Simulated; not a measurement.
# Which axis? Three views of SnTe

SnTe in the hexagonal space group P6₃/mmc, with a = 5.337 Å and c = 6.333 Å. Cell and atoms were relaxed with PBEsol.

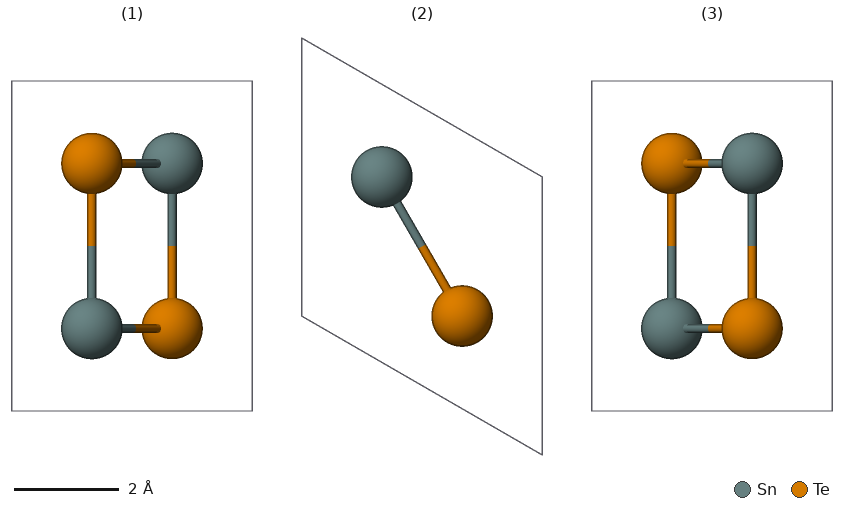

**Which panel looks down c?** Panel (2). Down c the outline of a hexagonal cell is a rhombus with angles of 60° and 120°, 5.34 Å on a side. The other two show rectangles of 4.62 by 6.33 Å, since a and b make an angle of 120° and so one of them is seen foreshortened.

Atoms that lie behind one another merge in such a view: the 4 balls drawn show at 4 places down a, 4 places down b and 2 places down c.

The structure was constructed for the calculation and doesn't come from an experiment.

Measured cost: 4.4 min on 4 threads of Arm Neoverse N1, shared host (cell relaxation, PBEsol, SnTe, 4 atoms, k-mesh 10×10×6, cutoff 1120 eV).
